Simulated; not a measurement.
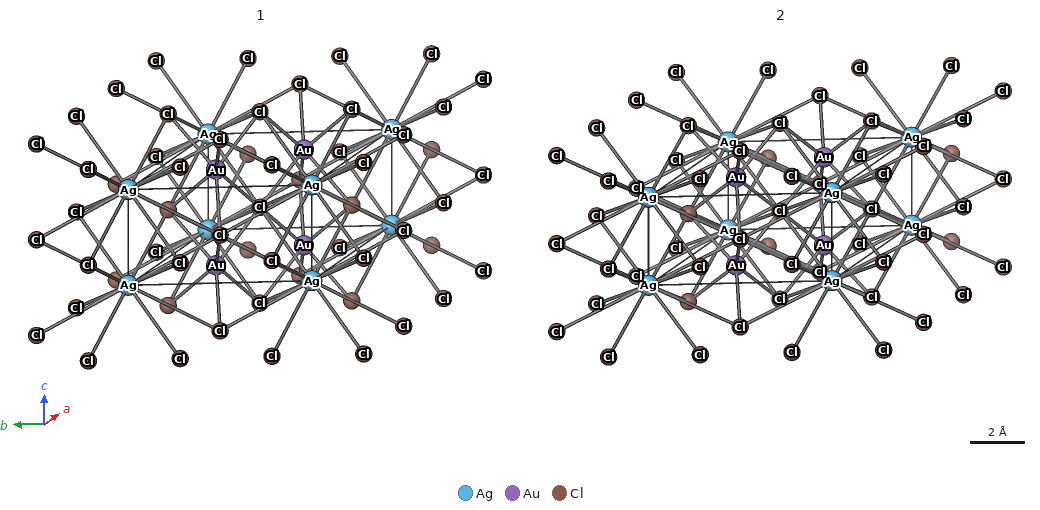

Two geometries of a crystal of AgAu2Cl3 (built on the YB2Ru3-191 type type), drawn at one scale. One is the start of a relaxation, the other its converged end. Style: ball-and-stick. Shown: the cell of the calculation, from a free direction.

These are results of an electronic-structure code, DFT, PBEsol, plane waves, PAW, not measurements. Set-up: plane-wave cutoff 420 eV; k-point mesh 6 × 6 × 6; occupations fermi dirac; smearing width 0.03 eV; no spin polarisation; cell and atoms relaxed; force threshold 0.01 eV/Å; at most 120 steps.

### Which one is relaxed?

Structure 2 is the relaxed one. The energy falls by 0.252 eV per cell of the calculation in 4 accepted moves (5 points after the start). All forces vanish by symmetry, so only the cell relaxes. The pressure goes from −4.13 to −0.01 GPa. At 1 point the geometry stayed and the basis and grid were re-selected for the new cell (energy shift of 1.5 meV per cell of the calculation at most each time). No atom moves by more than 0.005 Å relative to the cell. The volume changes by −8.2 %, with a = b 6.850 → 6.844 Å (−0.1 %), c 3.780 → 3.475 Å (−8.1 %). Near-neighbour distances that change, for instance: Au–Cl 2.736 → 2.631 Å, Ag–Cl 3.912 → 3.838 Å. Bond angles that change, for instance: Au–Cl–Au 92.6° → 97.3°, Cl–Au–Cl 87.4° → 82.7°, Au–Cl–Au 87.4° → 82.7°. The space group stays P6/mmm (No. 191). Cost: 21 s on 2 threads of AMD EPYC 7R13 Processor (Zen 3), with other jobs on the host, peak memory 0.69 GiB.
